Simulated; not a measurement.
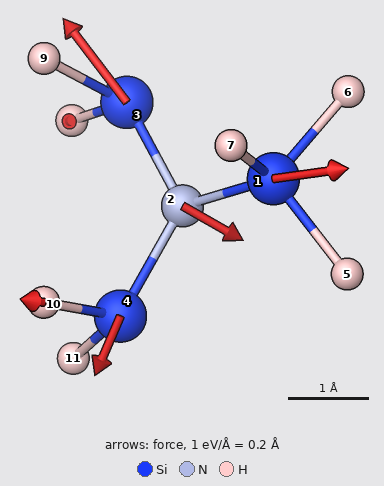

Starting geometry of Si3NH7 (coarse preliminary run) with the computed forces as red arrows. A ball-and-stick model, seen at a tilt.

The start comes from a force field.

All numbers below come from an electronic-structure code, RKS PBE-D4/def2-SVP. (force threshold 0.03 eV/Å; at most 200 steps)

Question: Is this structure relaxed? If not, where do the atoms go?

Answer: It isn't relaxed: the largest force vector, on a Si atom, is 6.89 eV/Å. The final displacements have little in common with the starting forces (cosine between the two patterns 0.06). An H atom moves most after the best rigid fit: 1.14 Å. Largest moves by element: H 1.14 Å, Si 0.84 Å, N 0.47 Å. Near-neighbour distances that change, for instance: H–Si 3.317 → 1.632 Å, Si–Si 2.694 → 3.283 Å, Si–Si 2.662 → 3.236 Å, Si–Si 2.850 → 2.534 Å. New bonds form: H–Si (3.32 → 1.63 Å). Among the angles between lasting bonds that change: Si–N–Si 124.6° → 90.1°, H–Si–H 112.6° → 85.0°, Si–N–Si 112.1° → 138.8°. Over 15 accepted moves (16 points after the start) the energy falls by 2.628 eV. Largest force component: 6.4 eV/Å at the start, 0.028 eV/Å at the end. The line search rejected the trial step at point 13 of the run, counted from 0. The run took 21 s on 4 threads of Arm Neoverse V1 (shared host).
